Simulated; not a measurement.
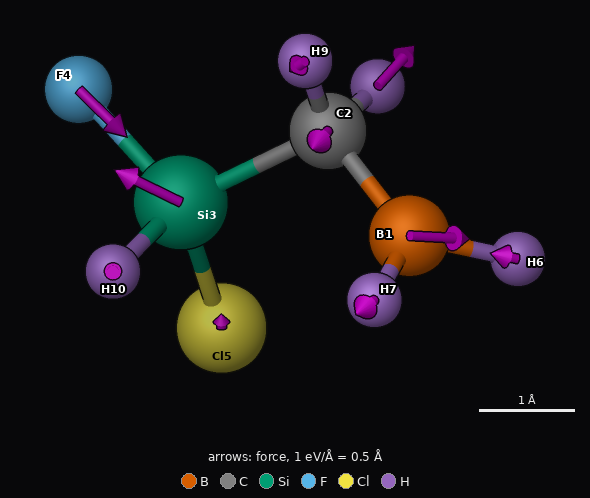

Starting geometry of CH$_{5}$BClFSi (coarse preliminary run) with the computed forces as purple arrows. Style: ball-and-stick. Shown at a tilt.

The start comes from a force field.

Theory: RKS PBE-D4/def2-SVP. Set-up: force threshold 0.03 eV/Å; at most 200 steps.

Is this structure relaxed? If not, where do the atoms go?

Answer. It isn't relaxed: the largest force vector, on the B atom, is 1.71 eV/Å. The final displacements have little in common with the starting forces (cosine between the two patterns 0.14). The energy falls by 5.78 kcal/mol in 15 accepted moves (16 points after the start). The largest force component goes from 1.6 to 0.021 eV/Å. The line search rejected the trial step at point 11 of the run, counted from 0. The forces were under the threshold at step 12 (counted from 0), but the run went on from there. The Cl atom moves most after the best rigid fit: 0.51 Å. By element the largest moves are Cl 0.51 Å, F 0.50 Å, H 0.43 Å, B 0.20 Å, C 0.16 Å, Si 0.08 Å. Near-neighbour distances that change, for instance: F–Si 1.687 → 1.635 Å, C–H 1.068 → 1.109 Å, B–H 1.253 → 1.215 Å, B–H 1.182 → 1.219 Å. Bond angles that change, for instance: Si–C–H 111.3° → 102.7°, B–C–H 105.3° → 113.6°, C–Si–H 107.8° → 113.6°. Among other motions, groups turn about C–Si by about 30°.

Time and hardware: a run of the calculation behind this (10 atoms in its input) took 22 s (wall time) on 4 threads of Arm Neoverse V2. The host was shared, so the time is rough. The program was a development build.
